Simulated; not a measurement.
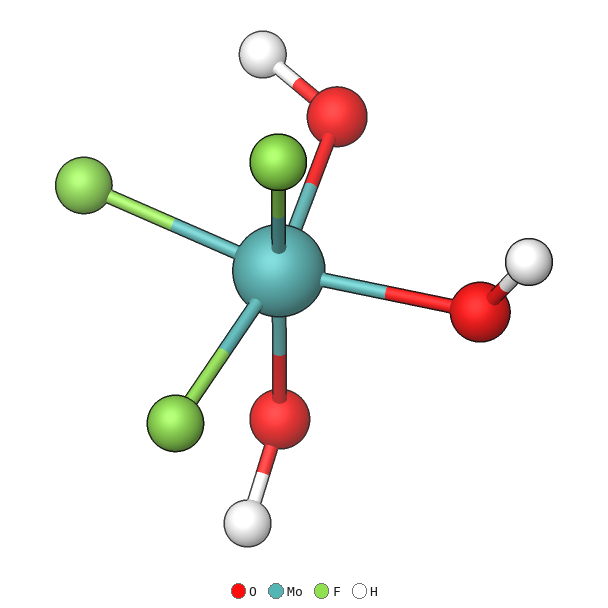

A ball-and-stick model of a molecule. Every bond is drawn as one stick, whatever its order.

The species is neutral and a spin singlet. Computed geometry: PBE0-D4/def2-TZVP optimisation. No frequency run is at hand to confirm it as a minimum.

Identify the structure.

Formula F3H3MoO3. Its SMILES string is `[OH][Mo]([OH])([OH])([F])([F])[F]`. Coordination: 3 O bent; 1 Mo octahedral.

The PBE0-D4/def2-TZVP relaxation behind this (10 atoms in its input) took 61 s on one NVIDIA H100 GPU, with 2 threads of AMD EPYC 7R13. The host and GPU were shared with other jobs. The program was a development build.
